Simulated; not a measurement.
# Generalised stacking fault on (110) of a KCl-RbCl solid solution (80 atoms): a short ab initio trajectory

Aim: follow generalised stacking fault on (110) of a KCl-RbCl solid solution (80 atoms) for a short time with forces from DFT, then look at structure and electrons in the last frame.

Method: Kohn-Sham DFT, PBE, PAW (set soft_2), plane waves.

### Step 1. The starting structure

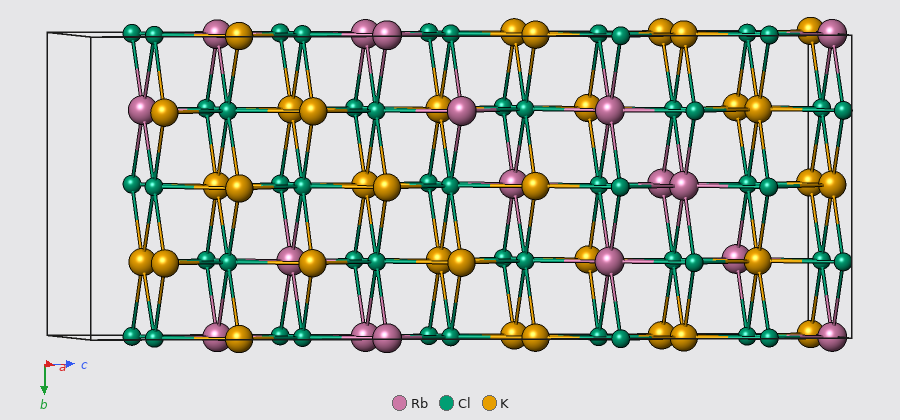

The starting structure, seen from the side, with the c axis across the page (rubidium pink, chlorine teal, potassium orange). Some periodic images of atoms are drawn too.

The cell holds 80 atoms: 13 Rb, 40 Cl and 27 K. Cell: a = 7.339 Å, b = 10.379 Å, c = 26.194 Å, α = 90.0°, β = 84.0°, γ = 90.0°. It derives from KCl and RbCl. CsCl-type KCl lattice (a = 3.6697 Å, the value set for the mixture), cell with z along [110], 2 x 2 x 5 periods; the third cell vector is tilted by 0.750 of [001] and lengthened by 0.1 Å, so the cell holds one fault; displaced by a Gaussian of 0.01 Å; 13 of 40 K sites given to Rb at random (lattice constant by Vegard's rule between KCl and RbCl).

Before any run, some limits are plain. The host structure and its lattice constant were typed by rule, without a check against the phase diagram.

### Step 2. Dynamics started at 600 K

A Nosé–Hoover thermostat steers the temperature while disturbing the dynamics little. The time step is 2.0 fs.

input.yaml

```yaml
crystal:
  lattice:
    - [7.3394, 0.0, 0.0]
    - [0.0, 10.37948, 0.0]
    - [2.75228, 0.0, 26.0487]
  atoms:
    - { symbol: Rb, position: [0.62578, 0.00092, 0.99566] }
    - { symbol: Cl, position: [0.21216, 0.00062, 0.09925] }
    - { symbol: K, position: [0.12708, 0.99894, 0.99608] }
    - { symbol: Cl, position: [0.71398, 0.9991, 0.09992] }
    - { symbol: K, position: [0.62423, 0.49869, 0.99572] }
    - { symbol: Cl, position: [0.21426, 0.49817, 0.09923] }
    - { symbol: K, position: [0.12409, 0.49943, 0.99551] }
    - { symbol: Cl, position: [0.71574, 0.49891, 0.09929] }
    - { symbol: K, position: [0.96438, 0.25071, 0.09866] }
    - { symbol: Cl, position: [0.17667, 0.24935, 0.19882] }
    - { symbol: Rb, position: [0.46283, 0.24975, 0.0991] }
    - { symbol: Cl, position: [0.67706, 0.24953, 0.19853] }
    - { symbol: K, position: [0.92741, 0.99888, 0.19899] }
    - { symbol: Cl, position: [0.13884, 0.00132, 0.29812] }
    - { symbol: Rb, position: [0.42521, 0.00078, 0.19902] }
    - { symbol: Cl, position: [0.63837, 0.99887, 0.29884] }
    - { symbol: K, position: [0.96133, 0.74814, 0.09963] }
    - { symbol: Cl, position: [0.17431, 0.75033, 0.19914] }
    - { symbol: K, position: [0.46438, 0.75142, 0.09866] }
    - { symbol: Cl, position: [0.67658, 0.74958, 0.1989] }
    - { symbol: K, position: [0.92506, 0.50196, 0.19937] }
    - { symbol: Cl, position: [0.13785, 0.49997, 0.29846] }
    - { symbol: K, position: [0.42551, 0.50155, 0.19845] }
    - { symbol: Cl, position: [0.63872, 0.49973, 0.29901] }
    - { symbol: K, position: [0.88636, 0.24855, 0.29879] }
    - { symbol: Cl, position: [0.10014, 0.25023, 0.39814] }
    - { symbol: K, position: [0.38928, 0.24952, 0.29866] }
    - { symbol: Cl, position: [0.59839, 0.25172, 0.39778] }
    - { symbol: Rb, position: [0.84807, 0.99859, 0.39799] }
    - { symbol: Cl, position: [0.06309, 0.00269, 0.49788] }
    - { symbol: Rb, position: [0.34759, 0.00218, 0.39826] }
    - { symbol: Cl, position: [0.56363, 0.99894, 0.49801] }
    - { symbol: K, position: [0.88822, 0.74991, 0.29759] }
    - { symbol: Cl, position: [0.09903, 0.75149, 0.3978] }
    - { symbol: Rb, position: [0.38808, 0.75012, 0.2985] }
    - { symbol: Cl, position: [0.60096, 0.7496, 0.39834] }
    - { symbol: K, position: [0.85143, 0.50076, 0.39757] }
    - { symbol: Cl, position: [0.06073, 0.49905, 0.49769] }
    - { symbol: K, position: [0.35153, 0.49924, 0.39807] }
    - { symbol: Cl, position: [0.56257, 0.50026, 0.49752] }
    - { symbol: Rb, position: [0.81358, 0.24981, 0.49807] }
    - { symbol: Cl, position: [0.02454, 0.24918, 0.5978] }
    - { symbol: K, position: [0.31411, 0.25017, 0.49754] }
    - { symbol: Cl, position: [0.52694, 0.24835, 0.59776] }
    - { symbol: K, position: [0.77683, 0.99892, 0.59714] }
    - { symbol: Cl, position: [0.99033, 0.99979, 0.6969] }
    - { symbol: K, position: [0.27933, 0.99889, 0.59774] }
    - { symbol: Cl, position: [0.487, 0.00089, 0.6967] }
    - { symbol: K, position: [0.81513, 0.75044, 0.49765] }
    - { symbol: Cl, position: [0.02542, 0.74896, 0.59783] }
    - { symbol: K, position: [0.31599, 0.75048, 0.49779] }
    - { symbol: Cl, position: [0.5252, 0.74877, 0.59786] }
    - { symbol: K, position: [0.77577, 0.49884, 0.59711] }
    - { symbol: Cl, position: [0.9885, 0.4991, 0.69631] }
    - { symbol: Rb, position: [0.27621, 0.49942, 0.59705] }
    - { symbol: Cl, position: [0.4878, 0.50057, 0.69699] }
    - { symbol: Rb, position: [0.73925, 0.25001, 0.69702] }
    - { symbol: Cl, position: [0.94934, 0.24898, 0.79682] }
    - { symbol: K, position: [0.23846, 0.24964, 0.69698] }
    - { symbol: Cl, position: [0.45252, 0.25107, 0.79683] }
    - { symbol: K, position: [0.70253, 0.00029, 0.79629] }
    - { symbol: Cl, position: [0.91308, 0.9996, 0.89657] }
    - { symbol: K, position: [0.20272, 0.00109, 0.79594] }
    - { symbol: Cl, position: [0.41476, 0.00119, 0.896] }
    - { symbol: Rb, position: [0.73676, 0.74889, 0.69675] }
    - { symbol: Cl, position: [0.94838, 0.74988, 0.79577] }
    - { symbol: K, position: [0.24061, 0.74961, 0.69764] }
    - { symbol: Cl, position: [0.4517, 0.74917, 0.79655] }
    - { symbol: Rb, position: [0.70034, 0.50013, 0.79658] }
    - { symbol: Cl, position: [0.91587, 0.50137, 0.89549] }
    - { symbol: Rb, position: [0.20288, 0.50019, 0.79643] }
    - { symbol: Cl, position: [0.41585, 0.49923, 0.89666] }
    - { symbol: K, position: [0.66214, 0.24854, 0.89646] }
    - { symbol: Cl, position: [0.8775, 0.24951, 0.99587] }
    - { symbol: K, position: [0.16499, 0.24925, 0.89615] }
    - { symbol: Cl, position: [0.37565, 0.2492, 0.99604] }
    - { symbol: K, position: [0.66507, 0.74971, 0.89558] }
    - { symbol: Cl, position: [0.8756, 0.74949, 0.99572] }
    - { symbol: Rb, position: [0.16549, 0.75033, 0.89632] }
    - { symbol: Cl, position: [0.3789, 0.75161, 0.99571] }
kpoints:
  mp_grid: { grid: [1, 1, 1] }
hamiltonian:
  xc: pbe
scf:
  occupations: { method: gaussian, width: 0.025 }
output:
  forces: true
md:
  timestep: 2.0
  n_steps: 48
  ensemble: nvt_nose_hoover
  temperature: 600
  initial_velocities: maxwell_boltzmann
  seed: 3645
```

The run is started by

```
$ dft run input.yaml --threads 8 --pin off --max-ram 15872MiB --backend cpu --events-out ev --progress --plain --runs-dir out
```

Numbers of over 12 decimals in the logs are rounded to 6 here.

What it wrote:

```text
Warning: md: disabling space-group detection — thermal motion breaks the input geometry's symmetry, so no spatial operation reduces the k-mesh or symmetrises the density; time reversal is kept, so that k and −k are solved as one point where they differ and the mesh holds both, and exact exchange and, on two spinor components, a DFT+U term hold to it where the run has them: [...]
Engine: dft, aarch64-unknown-linux-gnu
Pseudopotentials: kind: paw
Pseudopotential: Rb, paw, valence charge 9, recommended cutoff 420 eV (normal), Rb.paw
Pseudopotential: Cl, paw, valence charge 7, recommended cutoff 420 eV (normal), Cl.paw
Pseudopotential: K, paw, valence charge 9, recommended cutoff 420 eV (normal), K.paw
[... 5 lines on functional and potentials left out ...]
Crystal: 80 atoms, lattice volume = 1984.368 Å³
Basis set: ecut = 420 eV, 38797 PW (Γ), exchange–correlation on 100×144×360 points (8 copies of the dense FFT grid, shifted against one another)
Bands: 400, of which v1, the nominal top of the filled ones, is band 320 counted from 1 (319 counted from 0)
Symmetry: 1 space group operations
k-points: 1
[... 7 lines on functional and potentials left out ...]
Initial density: superposition of atomic densities (neutral atoms: chi_scale 0, normalization atom), corrected by the library's trained network
Initial wavefunctions: pseudopotential atomic-orbital guess
Functional: x = pbe(κ = 0.804, μ = 0.219515), c = pbe(β = 0.066725)
SCF iter   1: F=—  HF=-127317.776145 eV  |F-HF|=—  |Δ(HF+E_count)|=         —  Δρ=1.76e-3  dr2=6.66e-2  ethr=1.77e-3  ⟨swp⟩=11.0  Hψ=2217  notcnv=0  defer=44
preconditioner: auto → Resta (q_TF=auto, 2.259 Å⁻¹)  ε∞=2.9  [insulator: Δε(μ)=5.560 eV  Ē_g=14.155 eV  σ=0.025 eV  W_gap=1.00  n_scr=392 (ndim 8)  ℏωp=19.7 eV  f_vac=0.000  D(μ)=0.00/eV (n_scr^D=0)  ε∞_Penn≈2.9]
SCF iter   2: F=—  HF=-127317.726948 eV  |F-HF|=—  |Δ(HF+E_count)|=   4.92e-2  Δρ=8.69e-4  dr2=1.55e-2  ethr=1.04e-5  ⟨swp⟩=2.0  Hψ=740  notcnv=0  defer=61
SCF iter   3: F=—  HF=-127317.730067 eV  |F-HF|=—  |Δ(HF+E_count)|=   3.12e-3  Δρ=2.76e-4  dr2=2.14e-3  ethr=2.42e-6  ⟨swp⟩=3.0  Hψ=749  notcnv=0  defer=61
SCF iter   4: F=—  HF=-127317.731088 eV  |F-HF|=—  |Δ(HF+E_count)|=   1.02e-3  Δρ=6.18e-5  dr2=1.24e-4  ethr=3.34e-7  ⟨swp⟩=2.0  Hψ=449  notcnv=0  defer=61
SCF iter   5: F=—  HF=-127317.731118 eV  |F-HF|=—  |Δ(HF+E_count)|=   2.99e-5  Δρ=1.27e-5  dr2=3.51e-6  ethr=1.94e-8  ⟨swp⟩=2.0  Hψ=609  notcnv=0  defer=61
SCF iter   6: F=—  HF=-127317.730747 eV  |F-HF|=—  |Δ(HF+E_count)|=   3.71e-4  Δρ=3.58e-6  dr2=2.47e-7  ethr=5.48e-10  ⟨swp⟩=2.0  Hψ=649  notcnv=0  defer=61
SCF iter   7: F=-127317.730747 eV  HF=-127317.730747 eV  |F-HF|=5.38e-9  |Δ(HF+E_count)|=   2.41e-7  Δρ=1.03e-6  dr2=2.09e-8  ethr=1.25e-11  ⟨swp⟩=4.0  Hψ=1159  notcnv=0
SCF 1 converged in 7 iterations: F = -127317.730747 eV  dr2 = 2.09e-8
  greatest PAW one-centre occupation: 0.988 electrons in one spin orbital (limit 2), on the K atom at site 8 (counted from 0), in its partial waves of l = 0
md step     0: t =     0.00 fs  T =   600.0 K  F+E_penalty+E_count = -127317.73074712 eV  E_kin = 6.126924 eV  conserved = -127311.60382317 eV  (7 SCF iters)
[... from here on, the SCF cycles and remarks between the steps are left out ...]
md step     1: t =     2.00 fs  T =   600.7 K  F+E_penalty+E_count = -127317.73794821 eV  E_kin = 6.134125 eV  conserved = -127311.60382269 eV  (6 SCF iters)
md step     2: t =     4.00 fs  T =   598.2 K  F+E_penalty+E_count = -127317.71215700 eV  E_kin = 6.108362 eV  conserved = -127311.60379160 eV  (6 SCF iters)
md step     3: t =     6.00 fs  T =   592.5 K  F+E_penalty+E_count = -127317.65376387 eV  E_kin = 6.050039 eV  conserved = -127311.60373551 eV  (6 SCF iters)
md step     4: t =     8.00 fs  T =   583.7 K  F+E_penalty+E_count = -127317.56364064 eV  E_kin = 5.960074 eV  conserved = -127311.60365563 eV  (7 SCF iters)
md step     5: t =    10.00 fs  T =   571.9 K  F+E_penalty+E_count = -127317.44311360 eV  E_kin = 5.839862 eV  conserved = -127311.60354838 eV  (2 SCF iters)
md step     6: t =    12.00 fs  T =   557.3 K  F+E_penalty+E_count = -127317.29393830 eV  E_kin = 5.691241 eV  conserved = -127311.60341580 eV  (3 SCF iters)
md step     7: t =    14.00 fs  T =   540.2 K  F+E_penalty+E_count = -127317.11827564 eV  E_kin = 5.516465 eV  conserved = -127311.60326211 eV  (2 SCF iters)
md step     8: t =    16.00 fs  T =   520.8 K  F+E_penalty+E_count = -127316.91866751 eV  E_kin = 5.318176 eV  conserved = -127311.60308566 eV  (3 SCF iters)
md step     9: t =    18.00 fs  T =   499.4 K  F+E_penalty+E_count = -127316.69801076 eV  E_kin = 5.099369 eV  conserved = -127311.60289102 eV  (2 SCF iters)
md step    10: t =    20.00 fs  T =   476.3 K  F+E_penalty+E_count = -127316.45952809 eV  E_kin = 4.863351 eV  conserved = -127311.60268454 eV  (6 SCF iters)
md step    11: t =    22.00 fs  T =   451.8 K  F+E_penalty+E_count = -127316.20673434 eV  E_kin = 4.613723 eV  conserved = -127311.60245738 eV  (3 SCF iters)
md step    12: t =    24.00 fs  T =   426.4 K  F+E_penalty+E_count = -127315.94339537 eV  E_kin = 4.354309 eV  conserved = -127311.60221376 eV  (3 SCF iters)
md step    13: t =    26.00 fs  T =   400.4 K  F+E_penalty+E_count = -127315.67348215 eV  E_kin = 4.089109 eV  conserved = -127311.60196122 eV  (3 SCF iters)
md step    14: t =    28.00 fs  T =   374.3 K  F+E_penalty+E_count = -127315.40111320 eV  E_kin = 3.822257 eV  conserved = -127311.60169851 eV  (2 SCF iters)
md step    15: t =    30.00 fs  T =   348.4 K  F+E_penalty+E_count = -127315.13049000 eV  E_kin = 3.557937 eV  conserved = -127311.60143550 eV  (3 SCF iters)
md step    16: t =    32.00 fs  T =   323.2 K  F+E_penalty+E_count = -127314.86582132 eV  E_kin = 3.300324 eV  conserved = -127311.60117637 eV  (2 SCF iters)
md step    17: t =    34.00 fs  T =   299.0 K  F+E_penalty+E_count = -127314.61123819 eV  E_kin = 3.053499 eV  conserved = -127311.60092679 eV  (2 SCF iters)
md step    18: t =    36.00 fs  T =   276.3 K  F+E_penalty+E_count = -127314.37070062 eV  E_kin = 2.821360 eV  conserved = -127311.60069380 eV  (2 SCF iters)
md step    19: t =    38.00 fs  T =   255.4 K  F+E_penalty+E_count = -127314.14789813 eV  E_kin = 2.607531 eV  conserved = -127311.60048437 eV  (2 SCF iters)
md step    20: t =    40.00 fs  T =   236.5 K  F+E_penalty+E_count = -127313.94614773 eV  E_kin = 2.415274 eV  conserved = -127311.60030426 eV  (6 SCF iters)
md step    21: t =    42.00 fs  T =   220.1 K  F+E_penalty+E_count = -127313.76829363 eV  E_kin = 2.247389 eV  conserved = -127311.60015928 eV  (3 SCF iters)
md step    22: t =    44.00 fs  T =   206.3 K  F+E_penalty+E_count = -127313.61661505 eV  E_kin = 2.106137 eV  conserved = -127311.60005526 eV  (2 SCF iters)
md step    23: t =    46.00 fs  T =   195.2 K  F+E_penalty+E_count = -127313.49274743 eV  E_kin = 1.993165 eV  conserved = -127311.59999583 eV  (3 SCF iters)
[...]
md step    41: t =    82.00 fs  T =   316.0 K  F+E_penalty+E_count = -127314.35146767 eV  E_kin = 3.226804 eV  conserved = -127311.60232725 eV  (2 SCF iters)
md step    42: t =    84.00 fs  T =   323.4 K  F+E_penalty+E_count = -127314.39817801 eV  E_kin = 3.302327 eV  conserved = -127311.60231650 eV  (3 SCF iters)
md step    43: t =    86.00 fs  T =   329.5 K  F+E_penalty+E_count = -127314.43200355 eV  E_kin = 3.364542 eV  conserved = -127311.60228284 eV  (2 SCF iters)
md step    44: t =    88.00 fs  T =   334.3 K  F+E_penalty+E_count = -127314.45305778 eV  E_kin = 3.413407 eV  conserved = -127311.60222688 eV  (3 SCF iters)
md step    45: t =    90.00 fs  T =   337.8 K  F+E_penalty+E_count = -127314.46184811 eV  E_kin = 3.449321 eV  conserved = -127311.60214940 eV  (2 SCF iters)
md step    46: t =    92.00 fs  T =   340.1 K  F+E_penalty+E_count = -127314.45923786 eV  E_kin = 3.473082 eV  conserved = -127311.60205296 eV  (2 SCF iters)
md step    47: t =    94.00 fs  T =   341.4 K  F+E_penalty+E_count = -127314.44640274 eV  E_kin = 3.485840 eV  conserved = -127311.60194222 eV  (3 SCF iters)
md step    48: t =    96.00 fs  T =   341.7 K  F+E_penalty+E_count = -127314.42478298 eV  E_kin = 3.489044 eV  conserved = -127311.60182115 eV  (6 SCF iters)
SCF converged after 6 iterations
Free energy (F): -127314.424783 eV
Harris-Foulkes:  -127314.424783 eV  (|F-HF|=1.04e-8)
Internal energy: -127314.424783 eV  (E = F + TS)
E sigma→0 (E₀):  -127314.424783 eV
Fermi energy:    6.525979 eV
--- Per-component energies (eV) ---
  E_band       = -3474.592005
  E_kinetic    = 15965.760819
  E_local      = -28004.559504  (includes V_loc(G=0)·N_el)
  E_nonlocal   = 3740.479814
  E_hartree    = 8595.484142
  E_xc         = -9716.662502
  E_vxc        = -11225.790348  (∫ρ·V_xc dr)
  E_paw        = -81522.479610  (= ΣΔE_a)
  E_vpaw       = -1141.455042  (= ΣTr[D̂ρ^β])
  E_aug_tail   = 0.003484  (compensation charges beyond the density's cutoff)
  E_ewald      = -36372.451426
  E_smearing   = -0.000000  (= −TS)
  E_closure    = 0.000000  (closes the sum)
  Σ components = -127314.424783   (vs F -127314.424783, Δ=0.00e0)
--- Forces (eV/Å), atoms counted from 1 ---
  atom   1  Rb    -0.28566480     0.05310561     0.20280309
  atom   2  Cl     0.07622115    -0.00641345    -0.21940150
  atom   3  K      0.23260454    -0.03706263     0.52450892
  atom   4  Cl    -0.32118342     0.46677890    -0.30371406
  atom   5  K     -0.09977779    -0.19425099     0.05580357
  atom   6  Cl     0.20255412    -0.44209852    -0.48945771
  atom   7  K     -0.07060410     0.46113885     0.23772731
  atom   8  Cl    -0.23588951    -0.05164617    -0.43544399
  atom   9  K      0.04200586     0.17584445    -0.27408643
  atom  10  Cl     0.05608896    -0.60486980    -0.64183589
  atom  11  Rb     0.06769014     0.14389854    -0.22431672
  atom  12  Cl    -0.41585118    -0.28804341    -0.37201558
  atom  13  K      0.35662187    -0.24860692     0.10410682
  atom  14  Cl    -0.05341302    -0.01390276    -0.76530247
[...]
atom  79  Rb    -0.01371198    -0.42938575    -0.02497692
  atom  80  Cl    -0.05309373     0.06110375     0.08519664
  max |Σ_I F_I| component: 1.94e-5 eV/Å
--- MD trajectory: 48 steps, t = 0.0 → 96.0 fs ---
  final state: T = 341.7 K   F+E_penalty+E_count = -127314.42478298 eV   E_kin = 3.489044 eV
  conserved energy: peak-to-peak 3.840e-3 eV (4.800e-5 eV/atom) over 96.0 fs
```

The job ended after 4.9 min (8 threads of Arm Neoverse V2, shared host; peak memory 2.6 GiB; 37 min of CPU time).

The column dr2 measures how far the density is from self-consistency, as an energy; F and HF (Harris–Foulkes) agree once it is small.

The program notes that it switched symmetry off.

Rows from the run:

```tsv
time (fs)	T (K)	potential (meV/atom)	conserved (meV/atom)
0.0	600	0.0	0.00
6.0	592	1.0	0.00
12.0	557	5.5	0.01
20.0	476	15.9	0.01
26.0	400	25.7	0.02
32.0	323	35.8	0.03
38.0	255	44.8	0.04
44.0	206	51.4	0.05
52.0	179	55.5	0.05
58.0	188	55.0	0.04
64.0	214	52.2	0.03
70.0	250	48.5	0.03
76.0	287	44.9	0.02
84.0	323	41.7	0.02
90.0	338	40.9	0.02
96.0	342	41.3	0.03
```

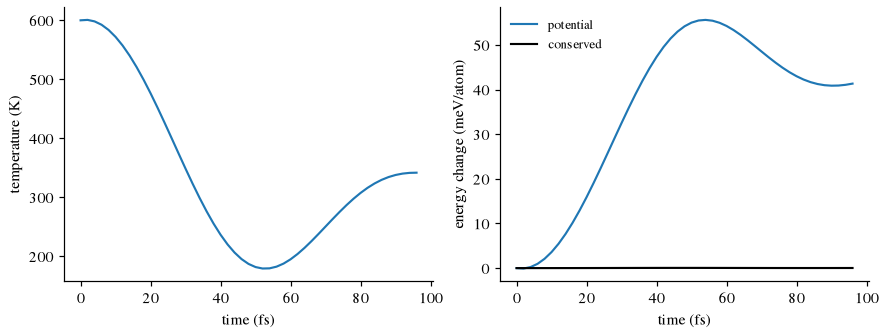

Temperature and energies against time.

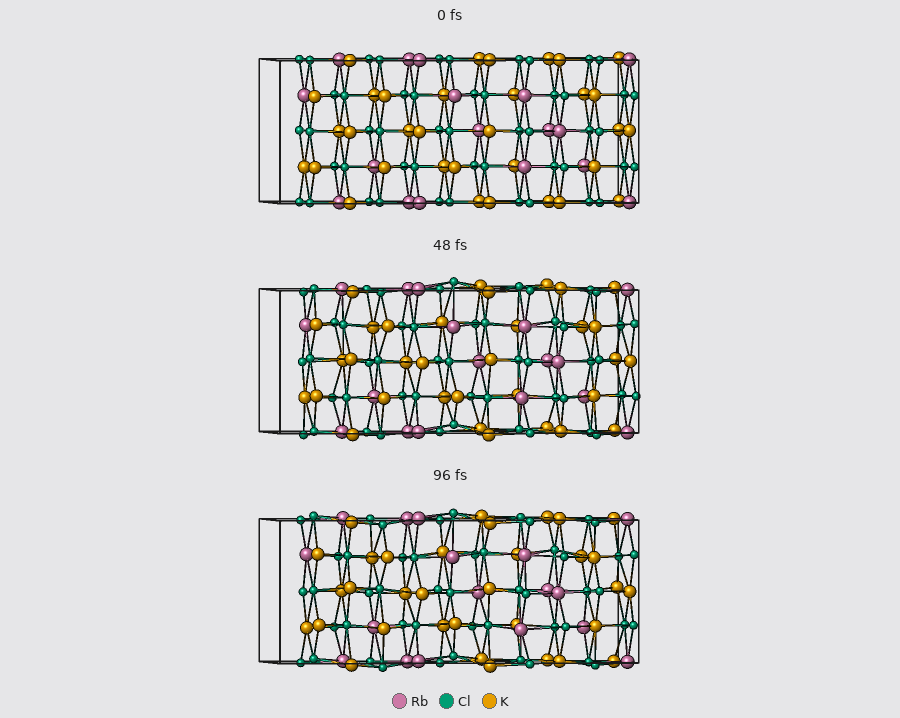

3 frames of the run.

Mean square displacement from the first frame to the last: Rb 0.059 Å², Cl 0.067 Å², K 0.067 Å².

Mean square displacement against time lag:

```tsv
time lag (fs)	Cl (Å²)	K (Å²)	Rb (Å²)
2.0	1.0e-4	7.7e-5	3.9e-5
4.0	4.0e-4	3.1e-4	1.6e-4
6.0	8.8e-4	6.8e-4	3.5e-4
8.0	0.00154	0.00120	6.2e-4
10.0	0.00238	0.00185	9.6e-4
12.0	0.00338	0.00262	0.00137
14.0	0.00452	0.00352	0.00186
16.0	0.00580	0.00452	0.00241
18.0	0.00721	0.00562	0.00303
20.0	0.00872	0.00682	0.00371
22.0	0.0103	0.00810	0.00446
24.0	0.0120	0.00946	0.00526
26.0	0.0138	0.0109	0.00612
28.0	0.0156	0.0124	0.00704
30.0	0.0174	0.0139	0.00801
32.0	0.0193	0.0154	0.00903
34.0	0.0212	0.0170	0.0101
36.0	0.0231	0.0186	0.0112
38.0	0.0250	0.0203	0.0124
40.0	0.0268	0.0219	0.0136
42.0	0.0287	0.0236	0.0148
44.0	0.0305	0.0252	0.0161
46.0	0.0322	0.0268	0.0175
48.0	0.0340	0.0285	0.0188
```

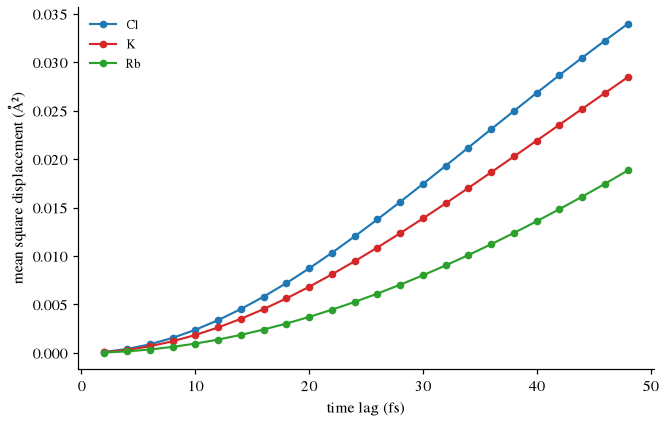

Mean square displacement, plotted against time lag.

Over the second half of 96 fs the temperature averages 261 K, rising from about 183 to 337 K (means over the first and last quarter of that half). The conserved energy stays within 0.048 meV/atom, peak to peak. From first frame to last Cl has the largest mean square displacement, 0.067 Å² at the end; the farthest move is 0.54 Å. The mean temperature of 261 K lies well off the 600 K of the input, so the thermostat hasn't yet brought the run to equilibrium. The run spans 0.10 ps, too short for its means to be equilibrium values.

(Continued in part 2 of 3.)

[Logs are printed without paths, hosts, clocks, repeated set-up lines and the standing remarks that a program may print on its own settings, such as how far it seeks lower states.]

[Hosts, paths, dates, database ids (printed as entryN), source tags and the programs' standing remarks are cut or masked in the printed files.]
